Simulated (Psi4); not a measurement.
**Run report: CH₃O, field calculation**

System: CH₃O, multiplicity 2, SMILES C[O].
Method: OMP2.5/6-31G**, ROHF, in an applied electric field (Psi4 1.11).

The geometry comes from this level: PBE0-D4/def2-TZVP.

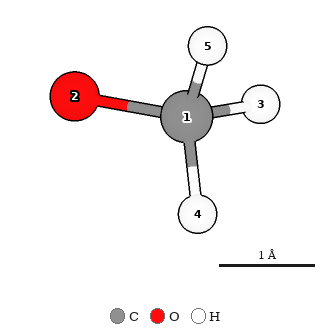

The structure (ball-and-stick view, seen at a tilt; atoms are numbered from 1 in the order of the input). Bond lengths as drawn: C–H 1.10 to 1.11 Å and C–O 1.36 Å.

Key numbers

| quantity | value |
| --- | --- |
| outcome | converged |
| total energy | −114.729138 hartree |
| SCF energy | −114.416850 hartree |
| correlation energy | −0.312289 hartree |
| basis functions | 45 |
| hardware | 1 thread of Intel Xeon @ 2.50GHz (Skylake/Cascade Lake), 128 GiB of memory available, shared host |
| wall time | 17 s |
| peak memory | 0.19 GiB |

Input file (ch3o.py)
```python
import psi4

psi4.set_memory('1600 MB')
psi4.set_num_threads(1)
psi4.core.set_output_file('ch3o.out', False)

with open('ch3o.xyz') as f:
    atoms = ''.join(f.readlines()[2:])
geom = psi4.geometry('0 2\n' + atoms + 'symmetry c1\nno_reorient\nno_com')

psi4.set_options({
    'basis': '6-31G**',
    'reference': 'rohf',
    'scf_type': 'df',
    'mp_type': 'conv',
    'perturb_h': True,
    'perturb_with': 'dipole',
    'perturb_dipole': [-0.005, 0.0, 0.0],
})

e_tot, wfn = psi4.energy('omp2.5', return_wfn=True)
print(f'total energy {e_tot:.8f} hartree = {e_tot * 27.211386:.5f} eV')
```

File ch3o.xyz
```
5
CH3O
C     -0.000300     0.051900     0.013800
O      0.981100    -0.843300    -0.254000
H     -0.948700    -0.508200    -0.108100
H     -0.041600     0.884500    -0.703800
H      0.009500     0.415200     1.052100
```

Run as:
```bash
python ch3o.py
```

Output
```
=> Loading Basis Set <=

    Name: 6-31G**
    Role: ORBITAL
    Keyword: BASIS

         ---------------------------------------------------------
                                   SCF
                             ROHF Reference
                        1 Threads,   1525 MiB Core
         ---------------------------------------------------------

  ==> Geometry <==

    Molecular point group: c1
    Full point group: C1

    Geometry (in Angstrom), charge = 0, multiplicity = 2:

       Center              X                  Y                   Z               Mass
    ------------   -----------------  -----------------  -----------------  -----------------
         C           -0.000300000000     0.051900000000     0.013800000000    12.000000000000
         O            0.981100000000    -0.843300000000    -0.254000000000    15.994914619570
         H           -0.948700000000    -0.508200000000    -0.108100000000     1.007825032230
         H           -0.041600000000     0.884500000000    -0.703800000000     1.007825032230
         H            0.009500000000     0.415200000000     1.052100000000     1.007825032230

  Running in c1 symmetry.

  Rotational constants: A =      5.23981  B =      0.56325  C =      0.56110 [cm^-1]
  Rotational constants: A = 157085.60109  B =  16885.68852  C =  16821.23015 [MHz]
  Nuclear repulsion =   34.478551690773493

  Charge       = 0
  Multiplicity = 2
  Electrons    = 17
  Nalpha       = 9
  Nbeta        = 8

  ==> Algorithm <==

  SCF Algorithm Type is DF.
  DIIS enabled.
  MOM disabled.
  Fractional occupation disabled.
  Guess Type is SAD.
  Energy threshold   = 1.00e-08
  Density threshold  = 1.00e-08
  Integral threshold = 1.00e-12

  ==> Primary Basis <==

  Basis Set: 6-31G**
    Blend: 6-31G**
    Number of shells: 21
    Number of basis functions: 45
    Number of Cartesian functions: 45
    Spherical Harmonics?: false
    Max angular momentum: 2

   => Loading Basis Set <=

    Name: (6-31G** AUX)
    Role: JKFIT
    Keyword: DF_BASIS_SCF

  ==> Integral Setup <==

  DFHelper Memory: AOs need 0.004 GiB; user supplied 1.118 GiB.
  SCF_SUBTYPE=INCORE selected. In-core MEM_DF algorithm will be used.
  Using in-core AOs.

  ==> MemDFJK: Density-Fitted J/K Matrices <==

    J tasked:                   Yes
    K tasked:                   Yes
    wK tasked:                   No
    Memory [MiB]:              1144
    Algorithm:                 Core
    Schwarz Cutoff:           1E-12
    Mask sparsity (%):       0.0000
    Fitting Condition:        1E-10

   => Auxiliary Basis Set <=

  Basis Set: (6-31G** AUX)
    Blend: CC-PVDZ-JKFIT
    Number of shells: 75
    Number of basis functions: 237
    Number of Cartesian functions: 237
    Spherical Harmonics?: false
    Max angular momentum: 3

  Perturbing V by -0.005000 mu(x).
  Minimum eigenvalue in the overlap matrix is 8.8086037104E-03.
  Reciprocal condition number of the overlap matrix is 1.4697967035E-03.
    Using symmetric orthogonalization.

  ==> Pre-Iterations <==

  SCF Guess: Superposition of Atomic Densities via on-the-fly atomic UHF (no occupation information).

   -------------------------
    Irrep   Nso     Nmo
   -------------------------
     A         45      45
   -------------------------
    Total      45      45
   -------------------------

  ==> Iterations <==

                           Total Energy        Delta E     RMS |[F,P]|

   @DF-ROHF iter SAD:  -113.61311698813080   -1.13613e+02   0.00000e+00
   @DF-ROHF iter   1:  -114.30954966619910   -6.96433e-01   5.86310e-03 DIIS
   @DF-ROHF iter   2:  -114.37570918221576   -6.61595e-02   5.02779e-03 DIIS
   @DF-ROHF iter   3:  -114.41082628343077   -3.51171e-02   1.15775e-03 DIIS
   @DF-ROHF iter   4:  -114.41658714270835   -5.76086e-03   3.24314e-04 DIIS
   @DF-ROHF iter   5:  -114.41682434415279   -2.37201e-04   7.41696e-05 DIIS
   @DF-ROHF iter   6:  -114.41684880268951   -2.44585e-05   1.24888e-05 DIIS
   @DF-ROHF iter   7:  -114.41684944189075   -6.39201e-07   3.72409e-06 DIIS
   @DF-ROHF iter   8:  -114.41684951170265   -6.98119e-08   1.34747e-06 DIIS
   @DF-ROHF iter   9:  -114.41684952183493   -1.01323e-08   5.48174e-07 DIIS
   @DF-ROHF iter  10:  -114.41684952433440   -2.49946e-09   2.42493e-07 DIIS
   @DF-ROHF iter  11:  -114.41684952499651   -6.62112e-10   1.07940e-07 DIIS
   @DF-ROHF iter  12:  -114.41684952518341   -1.86901e-10   9.49120e-08 DIIS
   @DF-ROHF iter  13:  -114.41684952534661   -1.63197e-10   9.25207e-08 DIIS
   @DF-ROHF iter  14:  -114.41684952594085   -5.94241e-10   8.44114e-08 DIIS
   @DF-ROHF iter  15:  -114.41684952833126   -2.39041e-09   3.81243e-08 DIIS
   @DF-ROHF iter  16:  -114.41684952878211   -4.50854e-10   9.79747e-09 DIIS
  Energy and wave function converged.

  ==> Post-Iterations <==

    Orbital Energies [Eh]
    ---------------------

    Doubly Occupied:

       1A    -20.601103     2A    -11.285552     3A     -1.336470
       4A     -0.905430     5A     -0.644405     6A     -0.606394
       7A     -0.597250     8A     -0.454332

    Singly Occupied:

       9A     -0.203602

    Virtual:

      10A      0.244725    11A      0.302727    12A      0.322152
      13A      0.346428    14A      0.738960    15A      0.767847
      16A      0.810049    17A      1.034287    18A      1.063243
      19A      1.080156    20A      1.151388    21A      1.224474
      22A      1.236405    23A      1.241909    24A      1.614353
      25A      1.620434    26A      1.721563    27A      2.047632
      28A      2.051266    29A      2.238654    30A      2.272919
      31A      2.312527    32A      2.379340    33A      2.381434
      34A      2.392455    35A      2.814459    36A      2.923226
      37A      2.943607    38A      3.173166    39A      3.173338
      40A      3.178581    41A      3.493075    42A      3.752552
      43A      3.769881    44A      4.012634    45A      4.789508

    Final Occupation by Irrep:
              A
    DOCC [     8 ]
    SOCC [     1 ]
    NA   [     9 ]
    NB   [     8 ]

  @DF-ROHF Final Energy:  -114.41684952878211

   => Energetics <=

    Nuclear Repulsion Energy =             34.4785516907734930
    One-Electron Energy =                -224.3436343312979488
    Two-Electron Energy =                  75.4482331117423399
    Total Energy =                       -114.4168495287821230

Computation Completed

Properties will be evaluated at   0.000000,   0.000000,   0.000000 [a0]

Properties computed using the SCF density matrix

 Multipole Moments:

 ------------------------------------------------------------------------------------
     Multipole            Electronic (a.u.)      Nuclear  (a.u.)        Total (a.u.)
 ------------------------------------------------------------------------------------

 L = 1.  Multiply by 2.5417464519 to convert [e a0] to [Debye]
 Dipole X            :        -13.4905049           12.9752375           -0.5152674
 Dipole Y            :         11.1195232          -10.6646694            0.4548538
 Dipole Z            :          3.3683595           -3.2295419            0.1388175
 Magnitude           :                                                    0.7011867

 ------------------------------------------------------------------------------------

	total time  =          0 seconds =       0.00 minutes
 MINTS: Wrapper to libmints.

   Calculation information:
      Number of threads:                 1
      Number of atoms:                   5
      Number of AO shells:              21
      Number of SO shells:              21
      Number of primitives:             45
      Number of atomic orbitals:        45
      Number of basis functions:        45

      Number of irreps:                  1
      Integral cutoff                 1.00e-12
      Number of functions per irrep: [  45 ]

 OEINTS: Overlap, kinetic, potential, dipole, and quadrupole integrals
         stored in file 35.

      Computing two-electron integrals...done
      Computed 523696 non-zero two-electron integrals.
        Stored in file 33.

  Module OCC Options:
  ----------------------------------------------------------------------------
  ACTIVE                        => (empty)
  BASIS_RELATIVISTIC            => (empty)
  BENCH                         => (empty)
  CACHELEVEL                    => (empty)
  CCL_ENERGY                    => (empty)
  CC_MAXITER                    => (empty)
  CC_TYPE                       => (empty)
  CEPA_OS_SCALE                 => (empty)
  CEPA_SOS_SCALE                => (empty)
  CEPA_SS_SCALE                 => (empty)
  CEPA_TYPE                     => (empty)
  CI_TYPE                       => (empty)
  CUBEPROP_BASIS_FUNCTIONS      => (empty)
  CUBEPROP_FILEPATH             => (empty)
  CUBEPROP_ISOCONTOUR_THRESHOLD => (empty)
  CUBEPROP_ORBITALS             => (empty)
  CUBEPROP_TASKS                => (empty)
  CUBIC_BASIS_TOLERANCE         => (empty)
  CUBIC_BLOCK_MAX_POINTS        => (empty)
  CUBIC_GRID_OVERAGE            => (empty)
  CUBIC_GRID_SPACING            => (empty)
  CUTOFF                        => (empty)
  DDX                           => (empty)
  DEBUG                         => (empty)
  DERTYPE                       => (empty)
  DF_BASIS_CC                   => (empty)
  DIE_IF_NOT_CONVERGED          => (empty)
  DIIS_MAX_VECS                 => (empty)
  DIIS_MIN_VECS                 => (empty)
  DKH_ORDER                     => (empty)
  DOCC                          => (empty)
  DO_DIIS                       => (empty)
  DO_LEVEL_SHIFT                => (empty)
  DO_SCS                        => (empty)
  DO_SOS                        => (empty)
  E3_SCALE                      => (empty)
  EA_POLES                      => (empty)
  EKT_EA                        => (empty)
  EKT_IP                        => (empty)
  EP_EA_POLES                   => (empty)
  EP_IP_POLES                   => (empty)
  EP_MAXITER                    => (empty)
  EXTERNAL_POTENTIAL_SYMMETRY   => (empty)
  E_CONVERGENCE                 => 1e-06           !
  FREEZE_CORE                   => (empty)
  FREEZE_CORE_POLICY            => (empty)
  FROZEN_DOCC                   => (empty)
  FROZEN_UOCC                   => (empty)
  INTEGRAL_PACKAGE              => (empty)
  IP_POLES                      => (empty)
  LEVEL_SHIFT                   => (empty)
  LITERAL_CFOUR                 => (empty)
  LS_THC_BASIS_TOLERANCE        => (empty)
  LS_THC_DF                     => (empty)
  LS_THC_PRUNING_SCHEME         => (empty)
  LS_THC_RADIAL_POINTS          => (empty)
  LS_THC_SPHERICAL_POINTS       => (empty)
  LS_THC_S_EPSILON              => (empty)
  LS_THC_WEIGHTS_TOLERANCE      => (empty)
  MAT_NUM_COLUMN_PRINT          => (empty)
  MAX_MOGRAD_CONVERGENCE        => (empty)
  MAX_RADIAL_MOMENT             => (empty)
  MBIS_D_CONVERGENCE            => (empty)
  MBIS_MAXITER                  => (empty)
  MBIS_PRUNING_SCHEME           => (empty)
  MBIS_RADIAL_POINTS            => (empty)
  MBIS_SPHERICAL_POINTS         => (empty)
  MOGRAD_DAMPING                => (empty)
  MOLDEN_WITH_VIRTUAL           => (empty)
  MO_MAXITER                    => (empty)
  MO_READ                       => (empty)
  MO_STEP_MAX                   => (empty)
  MO_WRITE                      => (empty)
  MP2_OS_SCALE                  => (empty)
  MP2_SOS_SCALE                 => (empty)
  MP2_SOS_SCALE2                => (empty)
  MP2_SS_SCALE                  => (empty)
  MP2_TYPE                      => (empty)
  MP_TYPE                       => CONV            !
  NAT_ORBS                      => (empty)
  NUM_FROZEN_DOCC               => (empty)
  NUM_FROZEN_UOCC               => (empty)
  NUM_GPUS                      => (empty)
  OCC_ORBS_PRINT                => (empty)
  OEPROP                        => (empty)
  OPT_METHOD                    => (empty)
  ORBITAL_OPTIMIZER_PACKAGE     => (empty)
  ORB_OPT                       => TRUE            !
  ORB_RESP_SOLVER               => (empty)
  ORTH_TYPE                     => (empty)
  OS_SCALE                      => (empty)
  PARENT_SYMMETRY               => (empty)
  PCG_BETA_TYPE                 => (empty)
  PCG_CONVERGENCE               => (empty)
  PCG_MAXITER                   => (empty)
  PCM                           => (empty)
  PE                            => (empty)
  PRINT                         => (empty)
  PRINT_NOONS                   => (empty)
  PROPERTIES                    => (empty)
  PROPERTIES_ORIGIN             => (empty)
  PUREAM                        => (empty)
  QC_MODULE                     => (empty)
  RAS1                          => (empty)
  RAS2                          => (empty)
  RAS3                          => (empty)
  RAS4                          => (empty)
  RELATIVISTIC                  => (empty)
  RELAXED                       => (empty)
  REMP_A                        => (empty)
  RESTRICTED_DOCC               => (empty)
  RESTRICTED_UOCC               => (empty)
  RMS_MOGRAD_CONVERGENCE        => (empty)
  R_CONVERGENCE                 => (empty)
  SCF_TYPE                      => DF              !
  SCREENING                     => (empty)
  SCS_TYPE                      => (empty)
  SOCC                          => (empty)
  SOS_TYPE                      => (empty)
  SPIN_SCALE_TYPE               => NONE            !
  SS_SCALE                      => (empty)
  SYMMETRIZE                    => (empty)
  TPDM_ABCD_TYPE                => (empty)
  WFN                           => (empty)
  WFN_TYPE                      => OMP2.5          !
  WRITER_FILE_LABEL             => (empty)
  ZORA_BASIS_TOLERANCE          => (empty)
  ZORA_NR_DEBUG                 => (empty)
  ZORA_PRUNING_SCHEME           => (empty)
  ZORA_RADIAL_POINTS            => (empty)
  ZORA_SPHERICAL_POINTS         => (empty)

 ==============================================================================
 ==============================================================================
 ==============================================================================

                             OMP2.5 (OO-MP2.5)

 ==============================================================================
 ==============================================================================
 ==============================================================================

	For this energy convergence, default RMS orbital gradient is:     3.16e-07
	For this energy convergence, default MAX orbital gradient is:     2.00e-06
	MO spaces per irreps...

	IRREP   FC   AOCC  BOCC  AVIR    BVIR  FV
	==========================================
	   A     0     9     8    36     37     0
	==========================================

	Computing MP2 energy using SCF MOs (ROHF-MP2)...
	==============================================================================
	Nuclear Repulsion Energy (a.u.)    :    34.47855169077349
	SCF Energy (a.u.)                  :  -114.41684952878211
	REF Energy (a.u.)                  :  -114.41693248773603
	Alpha-Alpha Contribution (a.u.)    :    -0.03923666265074
	Alpha-Beta Contribution (a.u.)     :    -0.22628296841941
	Beta-Beta Contribution (a.u.)      :    -0.02843600548701
	Scaled_SS Correlation Energy (a.u.):    -0.02255755604591
	Scaled_OS Correlation Energy (a.u.):    -0.27153956210329
	MP2 Total Energy (a.u.)            : singles and total energies not available
	==============================================================================

	Computing MP2.5 energy using SCF MOs (Canonical MP2.5)...
	==============================================================================
	Nuclear Repulsion Energy (a.u.)    :    34.47855169077349
	SCF Energy (a.u.)                  :  -114.41684952878211
	REF Energy (a.u.)                  :  -114.41693248773603
	Alpha-Alpha Contribution (a.u.)    :    -0.03876359892225
	Alpha-Beta Contribution (a.u.)     :    -0.23869271114363
	Beta-Beta Contribution (a.u.)      :    -0.02804494949036
	MP2.5 Total Energy (a.u.)            : singles and total energies not available
	==============================================================================

	Number of alpha independent-pairs:324
	Number of beta independent-pairs :296

 ==============================================================================
 ================ Performing OMP2.5 iterations... =============================
 ==============================================================================
	            Minimizing MP2.5-L Functional
	            ---------------------------
 Iter       E_total           DE           RMS MO Grad      MAX MO Grad      RMS T2
 ----    ---------------    ----------     -----------      -----------     ----------
   1     -114.7261062585     -3.67e-03       2.38e-03         2.02e-02        7.69e-08
   2     -114.7278172986     -1.71e-03       1.46e-03         1.22e-02        3.82e-08
   3     -114.7283464156     -5.29e-04       8.41e-04         1.14e-02        9.79e-09
   4     -114.7288500725     -5.04e-04       4.54e-04         5.47e-03        9.02e-09
   5     -114.7289877668     -1.38e-04       1.82e-04         2.29e-03        8.88e-09
   6     -114.7290933135     -1.06e-04       7.44e-05         9.52e-04        3.33e-09
   7     -114.7291241899     -3.09e-05       2.82e-05         2.45e-04        1.45e-09
   8     -114.7291289900     -4.80e-06       1.14e-05         8.05e-05        4.03e-10
   9     -114.7291367250     -7.74e-06       5.69e-06         7.43e-05        3.79e-10
  10     -114.7291379228     -1.20e-06       2.85e-06         2.67e-05        8.06e-11
  11     -114.7291379107      1.21e-08       1.70e-06         1.89e-05        2.96e-11
  12     -114.7291381885     -2.78e-07       1.06e-06         1.11e-05        3.18e-11
  13     -114.7291382425     -5.41e-08       6.75e-07         7.95e-06        2.04e-11
  14     -114.7291382650     -2.25e-08       2.90e-07         3.49e-06        1.23e-11
  15     -114.7291382784     -1.33e-08       1.20e-07         1.04e-06        1.12e-11

 ==============================================================================
 ======================== OMP2.5 ITERATIONS ARE CONVERGED =====================
 ==============================================================================

	Computing MP2 energy using optimized MOs...
	==============================================================================
	Nuclear Repulsion Energy (a.u.)    :    34.47855169077349
	SCF Energy (a.u.)                  :  -114.41684952878211
	REF Energy (a.u.)                  :  -114.41701067172954
	Alpha-Alpha Contribution (a.u.)    :    -0.03952870948731
	Alpha-Beta Contribution (a.u.)     :    -0.23070173327262
	Beta-Beta Contribution (a.u.)      :    -0.03131879925651
	Scaled_SS Correlation Energy (a.u.):    -0.02361583624794
	Scaled_OS Correlation Energy (a.u.):    -0.27684207992714
	SCS-MP2 Total Energy (a.u.)        :  -114.71746858790462
	SOS-MP2 Total Energy (a.u.)        :  -114.71692292498395
	SCSN-MP2 Total Energy (a.u.)       :  -114.54170228711867
	SCS-MP2-VDW Total Energy (a.u.)    :  -114.74773264469042
	SOS-PI-MP2 Total Energy (a.u.)     :  -114.73999309831120
	MP2 Correlation Energy (a.u.)      :    -0.31212760662926
	MP2 Total Energy (a.u.)            :  -114.71855991374598
	==============================================================================

	Computing MP2.5 energy using optimized MOs...
	==============================================================================
	Nuclear Repulsion Energy (a.u.)    :    34.47855169077349
	SCF Energy (a.u.)                  :  -114.41684952878211
	REF Energy (a.u.)                  :  -114.41701067172954
	Alpha-Alpha Contribution (a.u.)    :    -0.03885069067073
	Alpha-Beta Contribution (a.u.)     :    -0.24255445120995
	Beta-Beta Contribution (a.u.)      :    -0.03072246474858
	0.5 Energy Correction (a.u.)       :    -0.01057836461283
	MP2.5 Correlation Energy (a.u.)    :    -0.31212760662926
	MP2.5 Total Energy (a.u.)          :  -114.72913827835880
	==============================================================================

	==============================================================================
	================ OMP2.5 FINAL RESULTS ========================================
	==============================================================================
	Nuclear Repulsion Energy (a.u.)    :    34.47855169077349
	SCF Energy (a.u.)                  :  -114.41684952878211
	REF Energy (a.u.)                  :  -114.41701067172954
	OMP2.5 Correlation Energy (a.u.)   :    -0.31228874957669
	Eomp2.5 - Eref (a.u.)              :    -0.31212760662926
	OMP2.5 Total Energy (a.u.)         :  -114.72913827835880
	==============================================================================

	total time  =         15 seconds =       0.25 minutes
```

Standard output
```
total energy -114.72913828 hartree = -3121.93887 eV
```
